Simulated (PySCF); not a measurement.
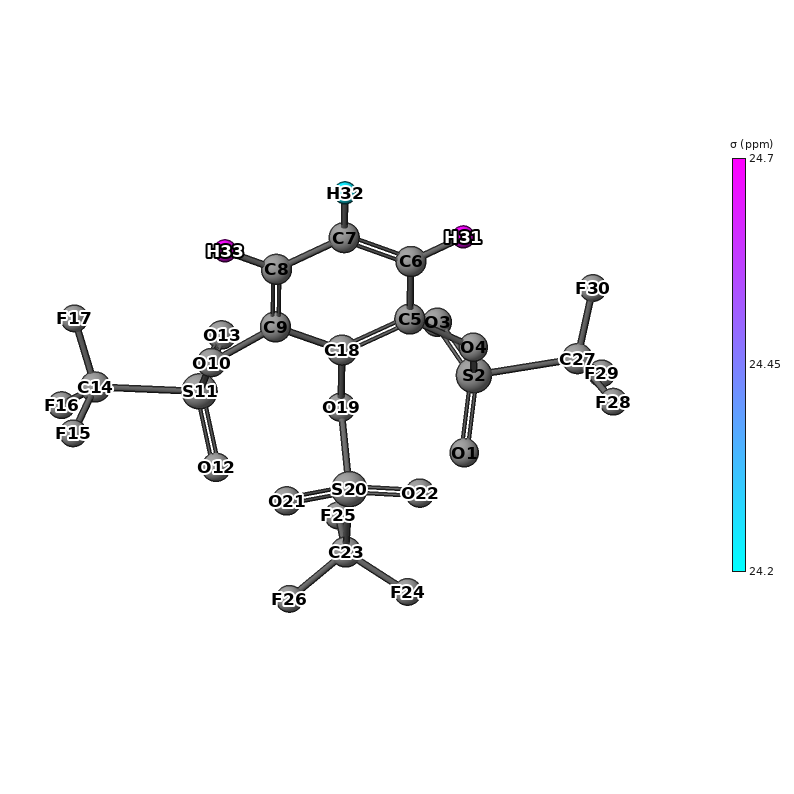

Atoms are coloured by their isotropic NMR shieldings (H only, the others grey). The computed structure is the end point of a GFN2-xTB optimisation. No frequency run is at hand to confirm it as a minimum. Level of theory: GIAO KT3/pcSseg-1 NMR shielding, non-relativistic, gas phase (PySCF 2.14.0).

List the isotropic NMR shieldings of the H atoms.

```csv
atom,σ (ppm)
H31,24.68
H32,24.24
H33,24.68
```

Run time: the KT3/pcSseg-1 NMR shielding run behind this (33 atoms in its input) took 71 s on 2 threads of Arm Neoverse N1, with a peak memory of 1.3 GiB. The host was shared, so the time is rough.
